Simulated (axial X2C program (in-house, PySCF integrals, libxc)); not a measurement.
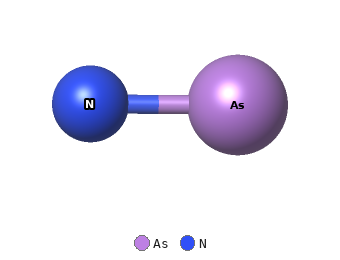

Figure 1. The molecule at the reference distance of 1.553 Å.

## AsN⁺: relativistic diatomic calculation

AsN⁺. Level asked for: EOM-EA-CCSD, two-component X2C with atomic mean-field Coulomb and Gaunt terms, As dyall-acv3z, N dyall-av3z (cores contracted) (axial X2C program (in-house, PySCF integrals, libxc)).

### Input file
```
{"zs": [33, 7], "q": 1, "bas": ["dyall-acv3z", "dyall-av3z"], "r0": 1.74, "eom": "ea", "thr": -2.0, "nmax": 92, "grid": [1, 0.96, 1.045, 0.92, 1.09, 1.15]}
```

The line is the task of a batch: nuclear charges, charge, bases, a first guess of the distance and further settings. This report covers the levels named above. The log is that of the reference distance.

Launched within a batch (the task file carries these settings):
```bash
python <driver script> task.json out
```

### Log
```
two-component X2C + atomic mean field  HF
basis functions 176  fitting functions 955  grid points 5069
iter        total energy     max residual
   1      -2297.327629304     6.30e+00
   2      -2311.557778196     7.25e-02
   3      -2311.662286234     6.84e-02
   4      -2311.690659072     3.68e-03
   5      -2311.690930116     1.18e-03
   6      -2311.690999205     8.56e-04
   7      -2311.691037483     7.01e-04
   8      -2311.691087595     5.86e-04
   9      -2311.691166003     4.40e-04
  10      -2311.691254875     1.73e-04
  11      -2311.691262200     7.74e-05
  12      -2311.691263439     2.82e-05
  13      -2311.691263624     4.79e-06
  14      -2311.691263626     2.35e-06
  15      -2311.691263627     6.06e-07
converged
one-electron -3346.90781224  Coulomb 1046.02812627  exact exchange -88.71619957  xc functional 0.00000000  nuclear repulsion 78.71212860  atomic mean-field constant -0.80750668
correlated 8  virtual 266  natural virtual 92  E(MP2) -0.225686483  MP2 remainder -0.021253635
iter   CCSD correlation   residual
   1     -0.226168188   1.66e-01
   2     -0.240181248   1.06e-01
   3     -0.248776357   7.66e-02
   4     -0.253044644   5.57e-02
   5     -0.255910188   4.04e-02
   6     -0.257143054   3.34e-02
   7     -0.257835383   3.07e-02
   8     -0.258314566   2.92e-02
   9     -0.258438081   2.78e-02
  10     -0.257670182   2.65e-02
  11     -0.257774688   2.72e-02
  12     -0.254618235   2.67e-02
  13     -0.254287528   4.66e-02
  14     -0.253261679   4.56e-02
  15     -0.254215432   5.18e-02
  16     -0.254157477   5.54e-02
  17     -0.253292866   5.52e-02
  18     -0.251117260   6.04e-02
  19     -0.252157288   7.31e-02
  20     -0.251504098   7.08e-02
  21     -0.206381238   7.96e-02
  22     -0.229652761   5.30e-01
  23     -0.234834779   2.58e-01
  24     -0.252376530   2.07e-01
  25     -0.254726102   6.73e-02
  26     -0.254776469   4.64e-02
  27     -0.251979449   4.18e-02
  28     -0.252077470   5.63e-02
  29     -0.252477823   5.89e-02
  30     -0.252825391   5.82e-02
  31     -0.247391989   6.05e-02
  32     -0.231268408   9.91e-02
  33     -0.251669016   2.40e-01
  34     -0.252147544   6.68e-02
  35     -0.251096332   6.75e-02
  36     -0.250158539   6.88e-02
  37     -0.250422116   7.37e-02
  38     -0.250151294   7.24e-02
  39     -0.250467267   7.35e-02
  40     -0.248873870   7.41e-02
  41     -0.250047629   8.79e-02
  42     -0.190086514   8.63e-02
  43     -0.206817996   4.28e-01
  44     -0.219825287   3.40e-01
  45     -0.222118912   3.10e-01
  46     -0.237353923   2.96e-01
  47     -0.243082566   2.16e-01
  48     -0.218293153   1.47e-01
  49     -0.191705454   3.93e-01
  50     -0.245918114   7.89e-01
  51     -0.235938685   9.91e-02
  52     -0.235487227   2.08e-01
  53     -0.240703200   2.09e-01
  54     -0.245851504   1.72e-01
  55     -0.247470653   1.39e-01
  56     -0.255077439   1.19e-01
  57     -0.260505429   5.73e-02
  58     -0.250242125   2.60e-02
  59     -0.239739748   8.66e-02
  60     -0.237707036   1.51e-01
  61     -0.260056079   1.49e-01
  62     -0.265554538   2.55e-02
  63     -0.268042783   7.10e-02
  64     -0.262334730   9.64e-02
  65     -0.259983104   4.20e-02
  66     -0.259951616   2.65e-02
  67     -0.248573048   3.25e-02
  68     -0.233066154   7.77e-02
  69     -0.229944398   2.19e-01
  70     -0.230612176   2.49e-01
(T) None  T1 0.6609  D1 1.3116  max T2 0.469
```

### Outcome

- outcome: not converged in a step after the SCF shown
- hardware: 1 thread of Arm Neoverse N1, 54 GiB of memory available, shared host
- wall time: 24 s
- peak memory: 0.65 GiB

### Diagnosis

The SCF whose log is shown converged, but the driver noted: CCSD of the reference did not converge. The run therefore gave no full result. To bear in mind: CCSD of the reference did not converge.
